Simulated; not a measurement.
The input:

```
crystal:
  lattice:
    - [0.0, 3.423204131, 3.423204131]
    - [3.4909835728, 0.0, 3.423204131]
    - [3.4909835728, 3.423204131, 0.0]
  atoms:
    - { symbol: Pb, position: [0.0, 0.0, 0.0] }
    - { symbol: Se, position: [0.25, 0.25, 0.25] }
kpoints:
  mp_grid: { grid: [4, 4, 4] }
  band_path:
    path:
      - [0.0, 0.0, 0.0]
      - [-0.5, -0.5, 0.0]
      - [-0.375, -0.375, 0.25]
      - [-0.375, 0.0, 0.375]
      - [0.0, 0.0, 0.5]
      - [-0.5, -0.25, 0.25]
      - [0.244792, -0.5, -0.255208]
      - [0.5, 0.0, 0.5]
    npoints: 1
hamiltonian:
  xc: hse06
scf:
  occupations: { method: fixed }
  n_extra_bands: 4
output:
  forces: true
  stress: true
  eigenvalues: true
```

Launched with:
```bash
dft run input.yaml --threads 4 --pin off --max-ram 3686MiB --backend cpu --events-out ev --progress --plain --runs-dir out
```

What will the density of states look like?

There is a gap; over the k points computed it is 1.08 eV (indirect; the smallest direct gap is 1.65 eV). The upper group of valence states starts about 3.4 eV under the valence-band top, with a gap beneath it; it holds about 6 electrons a cell. Within the window shown, the tallest peak of the filled states lies 3.3 eV under the valence-band top, at about 3.7 states per eV and cell.

Spin-orbit coupling is left out, which matters for Pb.

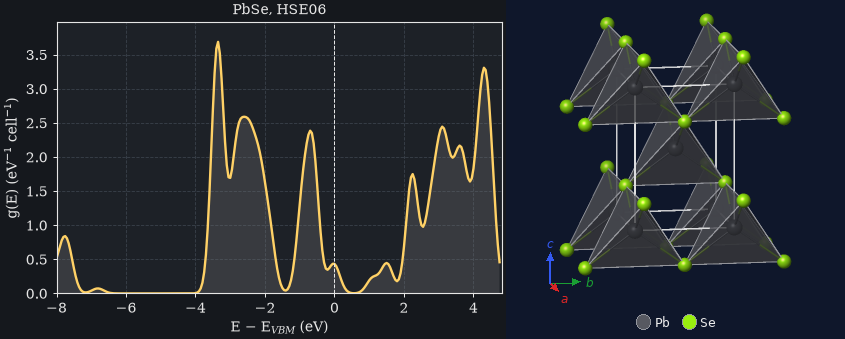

Density of states, beside the structure. Energies are counted from the top of the valence band. The curve is built from the levels of the k mesh with Gaussians 0.4 eV wide, which also blur the band edges.

Time and hardware: the HSE06 single point behind this (2 atoms in its input) took 3.2 min on 4 threads (processor not recorded). The program was a development build.
